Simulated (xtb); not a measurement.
# Run report: CH$_{6}$NOPSi, molecular dynamics

System: CH$_{6}$NOPSi, SMILES C=N[SiH](O)P.
Method: GFN2-xTB (xtb 6.7.1).

The geometry was optimised with GFN2-xTB.

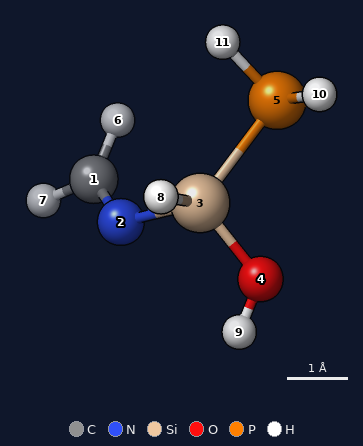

Fig. 1: The structure as given in the input (ball-and-stick view, seen at a tilt; atoms are numbered from 1 in the order of the input).

Input file (geom.xyz):
```
11

C     -1.05626     0.85923     1.53832
N     -0.36994    -0.15880     1.32200
Si     0.52909    -0.59086    -0.10286
O      0.07463    -2.08610    -0.54053
P     -0.00317     0.65446    -1.88787
H     -1.19932     1.67338     0.81734
H     -1.56014     0.97244     2.49449
H      1.91832    -0.56388     0.35742
H     -0.08276    -2.74792     0.12824
H      1.04872     0.22072    -2.67193
H      0.70086     1.76735    -1.45459
```

File xtb.inp:
```
$md
   temp=200
   time=0.2
   step=0.1
   dump=20
   hmass=1
   shake=0
   nvt=false
$end
```

Launched with:
```bash
xtb --input xtb.inp --gfn 2 --md --uhf 0 -- geom.xyz | tee out.txt
```

Output:
```
* xtb version 6.7.1
   ID    Z sym.   atoms
    1    6 C      1
    2    7 N      2
    3   14 Si     3
    4    8 O      4
    5   15 P      5
    6    1 H      6-11

           -------------------------------------------------
          |                Calculation Setup                |
           -------------------------------------------------

          program call               : xtb --input xtb.inp --gfn 2 --md --uhf 0 -- geom.xyz
          coordinate file            : geom.xyz
          omp threads                :                     1

           -------------------------------------------------
          |                 G F N 2 - x T B                 |
           -------------------------------------------------

      * Hamiltonian:
        H0-scaling (s, p, d)           1.850000    2.230000    2.230000
        zeta-weighting                 0.500000
      * Dispersion:
        s8                             2.700000
        a1                             0.520000
        a2                             5.000000
        s9                             5.000000
      * Repulsion:
        kExp                           1.500000    1.000000
        rExp                           1.000000
      * Coulomb:
        alpha                          2.000000
        third order                    shell-resolved
        anisotropic                    true
        a3                             3.000000
        a5                             4.000000
        cn-shift                       1.200000
        cn-exp                         4.000000
        max-rad                        5.000000

          ...................................................
          :                      SETUP                      :
          :.................................................:
          :  # basis functions                  38          :
          :  # atomic orbitals                  36          :
          :  # shells                           18          :
          :  # electrons                        30          :
          :  max. iterations                   250          :
          :  Hamiltonian                  GFN2-xTB          :
          :  restarted?                      false          :
          :  GBSA solvation                  false          :
          :  PC potential                    false          :
          :  electronic temp.          300.0000000     K    :
          :  accuracy                    1.0000000          :
          :  -> integral cutoff          0.2500000E+02      :
          :  -> integral neglect         0.1000000E-07      :
          :  -> SCF convergence          0.1000000E-05 Eh   :
          :  -> wf. convergence          0.1000000E-03 e    :
          :  Broyden damping             0.4000000          :
          :  net charge                          0          :
          :  unpaired electrons                  0          :
          ...................................................

 iter      E             dE          RMSdq      gap      omega  full diag
   1    -16.5653106 -0.165653E+02  0.693E+00    3.36       0.0  T
   2    -16.6150038 -0.496932E-01  0.402E+00    3.02       1.0  T
   3    -16.6107579  0.424585E-02  0.236E+00    2.43       1.0  T
   4    -16.6198722 -0.911426E-02  0.111E+00    2.66       1.0  T
   5    -16.6228302 -0.295802E-02  0.523E-01    2.52       1.0  T
   6    -16.6232534 -0.423181E-03  0.283E-01    2.58       1.0  T
   7    -16.6233849 -0.131533E-03  0.113E-01    2.56       1.0  T
   8    -16.6234038 -0.188451E-04  0.303E-02    2.57       1.0  T
   9    -16.6234056 -0.182424E-05  0.999E-03    2.58       3.0  T
  10    -16.6234059 -0.280751E-06  0.253E-03    2.58      11.9  T
  11    -16.6234059  0.195720E-08  0.153E-03    2.58      19.7  T
  12    -16.6234059 -0.402304E-08  0.495E-04    2.58      60.9  T
  13    -16.6234059 -0.266382E-09  0.230E-04    2.58     130.8  T

   *** convergence criteria satisfied after 13 iterations ***

         #    Occupation            Energy/Eh            Energy/eV
      -------------------------------------------------------------
         1        2.0000           -0.7720454             -21.0084
       ...           ...                  ...                  ...
         9        2.0000           -0.4840460             -13.1716
        10        2.0000           -0.4725995             -12.8601
        11        2.0000           -0.4569727             -12.4349
        12        2.0000           -0.4541162             -12.3571
        13        2.0000           -0.4307388             -11.7210
        14        2.0000           -0.3887229             -10.5777
        15        2.0000           -0.3671466              -9.9906 (HOMO)
        16                         -0.2724749              -7.4144 (LUMO)
        17                         -0.1954431              -5.3183
        18                         -0.1921144              -5.2277
        19                         -0.1415085              -3.8506
        20                         -0.1179602              -3.2099
       ...                                ...                  ...
        36                          1.0397964              28.2943
      -------------------------------------------------------------
                  HL-Gap            0.0946717 Eh            2.5761 eV
             Fermi-level           -0.3198108 Eh           -8.7025 eV

 SCC (total)                   0 d,  0 h,  0 min,  0.008 sec
 SCC setup                      ...        0 min,  0.000 sec (  1.038%)
 Dispersion                     ...        0 min,  0.000 sec (  0.549%)
 classical contributions        ...        0 min,  0.000 sec (  0.191%)
 integral evaluation            ...        0 min,  0.001 sec ( 14.674%)
 iterations                     ...        0 min,  0.005 sec ( 53.044%)
 molecular gradient             ...        0 min,  0.002 sec ( 29.198%)
 printout                       ...        0 min,  0.000 sec (  1.211%)

         :::::::::::::::::::::::::::::::::::::::::::::::::::::
         ::                     SUMMARY                     ::
         :::::::::::::::::::::::::::::::::::::::::::::::::::::
         :: total energy             -16.458430750551 Eh    ::
         :: gradient norm              0.000097719389 Eh/a0 ::
         :: HOMO-LUMO gap              2.576147273852 eV    ::
         ::.................................................::
         :: SCC energy               -16.623391907155 Eh    ::
         :: -> isotropic ES            0.047130558371 Eh    ::
         :: -> anisotropic ES          0.001118975557 Eh    ::
         :: -> anisotropic XC          0.010044744002 Eh    ::
         :: -> dispersion             -0.007484072914 Eh    ::
         :: repulsion energy           0.164961156604 Eh    ::
         :: add. restraining           0.000000000000 Eh    ::
         :: total charge              -0.000000000000 e     ::
         :::::::::::::::::::::::::::::::::::::::::::::::::::::

           -------------------------------------------------
          |                Property Printout                |
           -------------------------------------------------

    * Orbital Energies and Occupations

         #    Occupation            Energy/Eh            Energy/eV
      -------------------------------------------------------------
         1        2.0000           -0.7720454             -21.0084
       ...           ...                  ...                  ...
         3        2.0000           -0.6454037             -17.5623
         4        2.0000           -0.6217687             -16.9192
         5        2.0000           -0.5721756             -15.5697
         6        2.0000           -0.5503025             -14.9745
         7        2.0000           -0.5215398             -14.1918
         8        2.0000           -0.4964869             -13.5101
         9        2.0000           -0.4840460             -13.1716
        10        2.0000           -0.4725995             -12.8601
        11        2.0000           -0.4569727             -12.4349
        12        2.0000           -0.4541162             -12.3571
        13        2.0000           -0.4307388             -11.7210
        14        2.0000           -0.3887229             -10.5777
        15        2.0000           -0.3671466              -9.9906 (HOMO)
        16                         -0.2724749              -7.4144 (LUMO)
        17                         -0.1954431              -5.3183
        18                         -0.1921144              -5.2277
        19                         -0.1415085              -3.8506
        20                         -0.1179602              -3.2099
        21                         -0.0959707              -2.6115
        22                         -0.0280945              -0.7645
        23                         -0.0012899              -0.0351
        24                          0.0359454               0.9781
        25                          0.0919205               2.5013
        26                          0.1120852               3.0500
       ...                                ...                  ...
        36                          1.0397964              28.2943
      -------------------------------------------------------------
                  HL-Gap            0.0946717 Eh            2.5761 eV
             Fermi-level           -0.3198108 Eh           -8.7025 eV

     #   Z          covCN         q      C6AA      α(0)
     1   6 C        2.830     0.060    26.644     8.458
     2   7 N        1.730    -0.293    28.357     7.879
     3  14 Si       3.511     0.543    99.088    19.239
     4   8 O        1.576    -0.470    22.314     6.374
     5  15 P        2.883    -0.225   170.768    23.482
     6   1 H        0.924     0.025     2.665     2.553
     7   1 H        0.925     0.055     2.258     2.350
     8   1 H        0.918    -0.060     4.353     3.263
     9   1 H        0.811     0.309     0.695     1.309
    10   1 H        0.977     0.049     2.329     2.385
    11   1 H        0.977     0.009     2.904     2.663

 Mol. C6AA /au·bohr⁶  :       2224.765648
 Mol. C8AA /au·bohr⁸  :      81632.127003
 Mol. α(0) /au        :         79.954604

Wiberg/Mayer (AO) data.
largest (>0.10) Wiberg bond orders for each atom

 ---------------------------------------------------------------------------
     #   Z sym  total        # sym  WBO       # sym  WBO       # sym  WBO
 ---------------------------------------------------------------------------
     1   6 C    3.954 --     2 N    2.009     7 H    0.959     6 H    0.949
     2   7 N    3.189 --     1 C    2.009     3 Si   1.020
     3  14 Si   4.040 --     4 O    1.180     2 N    1.020     5 P    0.917
                             8 H    0.851
     4   8 O    2.186 --     3 Si   1.180     9 H    0.885
     5  15 P    3.048 --    11 H    0.982    10 H    0.977     3 Si   0.917
     6   1 H    0.999 --     1 C    0.949
     7   1 H    0.997 --     1 C    0.959
     8   1 H    0.996 --     3 Si   0.851
     9   1 H    0.905 --     4 O    0.885
    10   1 H    0.998 --     5 P    0.977
    11   1 H    1.000 --     5 P    0.982
 ---------------------------------------------------------------------------

Topologies differ in total number of bonds
Writing topology from bond orders to xtbtopo.mol

molecular dipole:
                 x           y           z       tot (Debye)
 q only:        0.186      -0.155       0.684
   full:        0.252       0.078       0.643       1.765
molecular quadrupole (traceless):
                xx          xy          yy          xz          yz          zz
 q only:        0.725      -0.768       2.653      -2.114      -0.313      -3.379
  q+dip:        1.604      -0.690       2.856      -4.180       0.258      -4.460
   full:        0.607      -0.122       4.363      -4.781       0.357      -4.971

           -------------------------------------------------
          | TOTAL ENERGY              -16.458430750551 Eh   |
          | GRADIENT NORM               0.000097719389 Eh/α |
          | HOMO-LUMO GAP               2.576147273852 eV   |
           -------------------------------------------------
           -------------------------------------------------
          |               Molecular Dynamics                |
           -------------------------------------------------
 trajectories on xtb.trj or xtb.trj.<n>

 MD time /ps        :    0.20
 dt /fs             :    0.10
 SCC accuracy       :    2.00
 temperature /K     :  200.00
 max steps          :  2000
 block length (av.) :  5000
 dumpstep(trj) /fs  :   20.00   200
 dumpstep(coords)/fs: 1000.00 10000
 H atoms mass (amu) :     1
 # deg. of freedom  :    33
 SHAKE off
         time (ps)    <Epot>      Ekin   <T>   T     Etot       error
      0    0.00      0.00000   0.0551    0.    0.   -16.40333    0.0000
    200    0.02    -16.35752   0.0289  623.  554.   -16.40611   -0.0005
    400    0.04    -16.39595   0.0218  579.  417.   -16.40711    0.0005
    600    0.06    -16.40830   0.0250  555.  478.   -16.40672    0.0001
    800    0.08    -16.41488   0.0280  550.  536.   -16.40645   -0.0002
   1000    0.10    -16.41847   0.0259  541.  496.   -16.40687    0.0003
   1200    0.12    -16.42070   0.0339  531.  648.   -16.40655   -0.0001
   1400    0.14    -16.42243   0.0203  527.  388.   -16.40642   -0.0002
   1600    0.16    -16.42375   0.0264  524.  506.   -16.40700    0.0004
   1800    0.18    -16.42517   0.0377  530.  722.   -16.40680    0.0002
 average properties
 Epot               :  -16.426413578910775
 Epot (accurate SCC):  -16.434564626167298
 Ekin               :   2.8005047739983850E-002
 Etot               :  -16.398408531170791
 T                  :   535.95775636834833
 normal exit of md()

------------------------------------------------------------------------
------------------------------------------------------------------------
 total:
 *  cpu-time:     0 d,  0 h,  0 min, 14.306 sec
 * ratio c/w:     0.999 speedup
 SCF:
 *  cpu-time:     0 d,  0 h,  0 min,  0.008 sec
 * ratio c/w:     0.991 speedup
 MD:
 *  cpu-time:     0 d,  0 h,  0 min, 14.287 sec
 * ratio c/w:     0.999 speedup
```

Standard error:
```
normal termination of xtb
```

Trajectory as extended XYZ (Å, eV, eV/Å), 10 frames, from step=0 to step=9:
```
11
Properties=species:S:1:pos:R:3 step=0 time_fs=0.0 energy=-447.85672
C    -1.0563    0.8592    1.5383
N    -0.3699   -0.1588    1.3220
Si    0.5291   -0.5909   -0.1029
O     0.0746   -2.0861   -0.5405
P    -0.0032    0.6545   -1.8879
H    -1.1993    1.6734    0.8173
H    -1.5601    0.9724    2.4945
H     1.9183   -0.5639    0.3574
H    -0.0828   -2.7479    0.1282
H     1.0487    0.2207   -2.6719
H     0.7009    1.7673   -1.4546
11
Properties=species:S:1:pos:R:3 step=1 time_fs=20.0 energy=-447.22041
C    -1.0421    0.8164    1.6997
N    -0.4001   -0.1439    1.2477
Si    0.5071   -0.5985   -0.1298
O    -0.0010   -2.1205   -0.4203
P     0.0469    0.6606   -1.9878
H    -1.1444    1.8347    1.0722
H    -1.3012    0.9179    2.6847
H     1.9728   -0.2933    0.4439
H     0.5237   -2.8834   -0.0340
H     1.3771    0.8941   -2.2692
H    -0.0798    1.7293   -1.1688
11
Properties=species:S:1:pos:R:3 step=2 time_fs=40.0 energy=-447.05302
C    -0.9634    0.8518    1.8088
N    -0.4259   -0.1503    1.2899
Si    0.4388   -0.5755   -0.1888
O     0.0095   -2.1314   -0.3226
P     0.1278    0.6447   -2.0384
H    -1.2897    1.7247    1.3430
H    -1.5557    0.5981    2.7552
H     1.9122   -0.7476    0.1312
H     0.6848   -2.8933   -0.3614
H     1.1662    1.5763   -1.8006
H    -0.9102    1.6279   -1.5777
11
Properties=species:S:1:pos:R:3 step=3 time_fs=60.0 energy=-447.12946
C    -0.9782    0.7943    1.8193
N    -0.3688   -0.1626    1.3153
Si    0.3851   -0.5541   -0.1558
O    -0.0262   -2.1400   -0.3029
P     0.1900    0.6494   -2.1025
H    -0.8178    1.8341    1.4980
H    -1.2756    0.6566    2.9270
H     1.6778   -0.2042    0.1501
H     0.6293   -2.7274   -0.7054
H     0.4884    1.7779   -1.3032
H    -1.1605    0.8048   -1.8143
11
Properties=species:S:1:pos:R:3 step=4 time_fs=80.0 energy=-447.20484
C    -0.8733    0.8174    1.9112
N    -0.4566   -0.2157    1.3478
Si    0.4015   -0.5382   -0.1562
O    -0.0106   -2.0874   -0.3155
P     0.2051    0.6439   -2.0878
H    -1.1302    1.7183    1.1808
H    -1.2469    0.8289    2.9037
H     1.8392   -0.5373    0.2421
H     0.1179   -2.5623   -1.0742
H    -0.3054    1.8114   -1.6656
H    -0.9412    0.2320   -2.6366
11
Properties=species:S:1:pos:R:3 step=5 time_fs=100.0 energy=-447.15905
C    -0.8599    0.8305    1.8721
N    -0.4379   -0.2150    1.3433
Si    0.3958   -0.5130   -0.1007
O    -0.0320   -2.0770   -0.4012
P     0.2211    0.6451   -2.0762
H    -0.9198    1.7444    1.3628
H    -1.1821    0.6987    2.8634
H     1.9423   -0.3961    0.2134
H    -0.3573   -2.3047   -1.2208
H    -1.0350    1.2058   -1.6699
H    -0.5333   -0.5365   -2.6138
11
Properties=species:S:1:pos:R:3 step=6 time_fs=120.0 energy=-447.36603
C    -0.8928    0.8800    1.8837
N    -0.4308   -0.1631    1.3785
Si    0.4467   -0.5484   -0.1196
O    -0.0365   -2.0331   -0.4886
P     0.1810    0.6217   -2.0264
H    -0.5930    1.8970    1.6175
H    -1.4229    0.7593    2.8767
H     1.7912   -0.4805    0.3460
H    -0.6766   -2.2488   -1.1928
H    -1.2643    0.6303   -2.0263
H     0.2608   -0.4495   -2.9307
11
Properties=species:S:1:pos:R:3 step=7 time_fs=140.0 energy=-446.99362
C    -0.8065    0.8961    1.9208
N    -0.4770   -0.0948    1.2564
Si    0.4804   -0.5737   -0.0700
O    -0.0303   -2.0730   -0.5376
P     0.1215    0.6492   -1.9944
H    -0.7567    2.0071    1.4862
H    -1.6491    0.8240    2.6957
H     1.8599   -0.9686    0.0675
H    -0.9506   -2.1597   -0.9787
H    -0.9450   -0.0714   -2.2599
H     0.9433   -0.1790   -2.6558
11
Properties=species:S:1:pos:R:3 step=8 time_fs=160.0 energy=-447.17679
C    -0.8094    0.9578    1.8217
N    -0.5025   -0.0808    1.2094
Si    0.4832   -0.6383   -0.1074
O    -0.0365   -2.0902   -0.5426
P     0.0798    0.6771   -1.9355
H    -0.2443    1.8694    1.8345
H    -1.3922    0.9323    2.7406
H     1.9082   -0.6406    0.5225
H    -0.9818   -2.3993   -0.3358
H    -0.4804   -0.4249   -2.7158
H     1.3962    0.4056   -2.5364
11
Properties=species:S:1:pos:R:3 step=9 time_fs=180.0 energy=-447.47879
C    -0.6713    0.9660    1.7660
N    -0.5996   -0.1193    1.1527
Si    0.4649   -0.6241   -0.1364
O    -0.0633   -2.1538   -0.4925
P     0.0673    0.6827   -1.8842
H    -0.1145    1.8571    1.6050
H    -1.5138    1.1798    2.3523
H     1.8322   -0.7572    0.2321
H    -0.3901   -2.6363    0.2868
H     0.1559   -0.3283   -2.9294
H     1.2722    1.3105   -2.1522
```

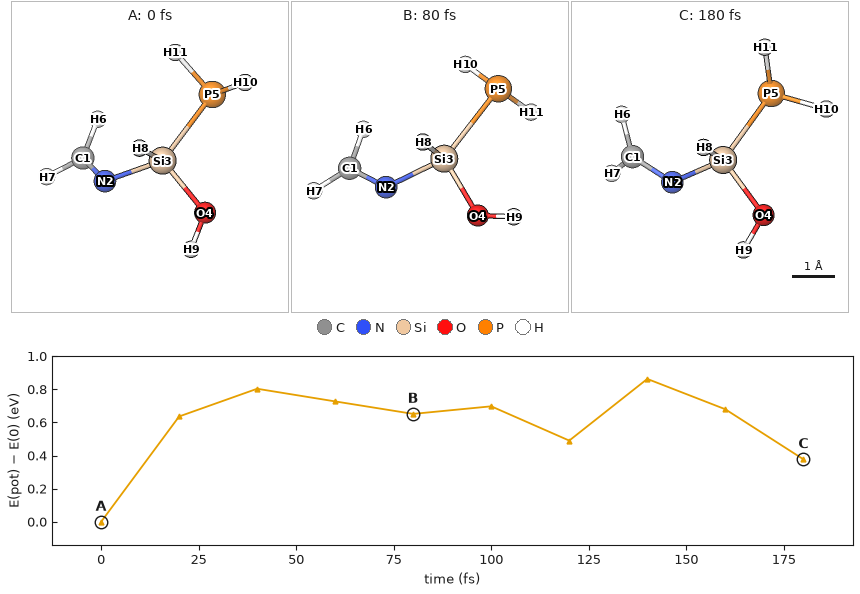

Fig. 2: Frames of the molecular dynamics (ball-and-stick, seen at a tilt) above the curves, on which the letters mark them. The trajectory kept here has 10 frames over 180 fs. The potential energy ends 0.378 eV above its first value. After an unweighted best fit of the last frame on the first, the root-mean-square displacement is 0.49 Å, and H6 has moved furthest (0.96 Å).

Results in brief:

| quantity | value |
| --- | --- |
| outcome | finished |
| trajectory | 10 frames kept, 180 fs |
| electrons treated | 30 |
| potential energy (first step) | −16.458431 hartree |
| dispersion energy (first step) | −0.007484 hartree |
| basis functions (first step) | 38 |
| hardware | 1 thread of Intel Xeon @ 2.70GHz, 189 GiB of memory available, shared host |
| wall time | 14 s |
| peak memory | 0.07 GiB |

Remarks:

So short a trajectory is not equilibrated.
